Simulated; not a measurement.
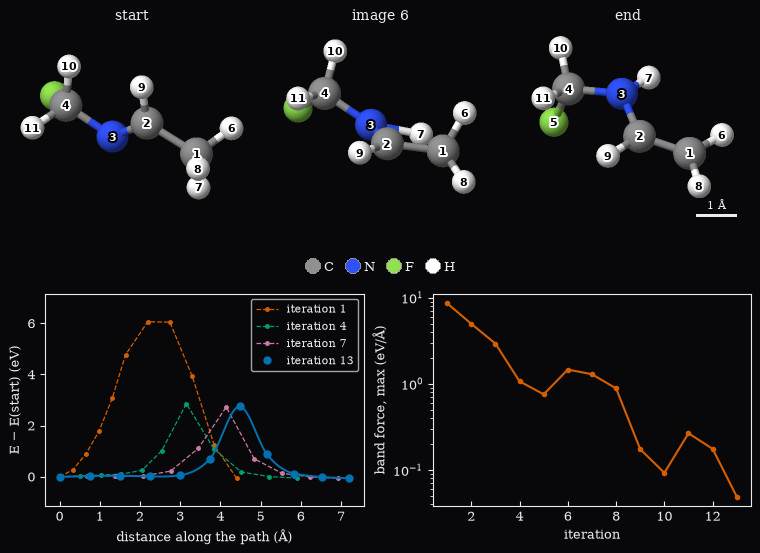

A search for the minimum-energy path of C$_{3}$H$_{6}$FN by the nudged elastic band. Images are numbered from 0 (start) to 10 (end). The plot follows the band through its iterations. A ball-and-stick model, seen from a free direction.

Theory: RKS PBE0-D4/def2-SVP. Run with 9 movable images; climbing image; force threshold 0.05 eV/Å; iteration limit 60; starting path through a guess of the saddle point.

Q: How did the profile develop, and is the result final?

A: The run is converged, with reservations. The band converged in 13 iterations. The largest component of the band force went from 8.6 to 0.049 eV/Å. The climbing image converged on the top of the path. Its vibrational analysis gives one imaginary mode (1976i cm⁻¹), as a transition state must have. The first iteration put the highest image at 6.06 eV. Forward barrier 2.75 eV, backward barrier 2.80 eV, with image 6 at the top; the reaction energy is −0.06 eV.

Wall times: PBE0-D4/def2-SVP vibrational analysis, 76 s; PBE0-D4/def2-SVP path search (11 atoms), 3.3 min. They ran on 2 threads of Intel Xeon Platinum 8488C (Sapphire Rapids). The times give a sense of scale, and aren't a controlled comparison. The hosts were shared with other jobs. The program was a development build.
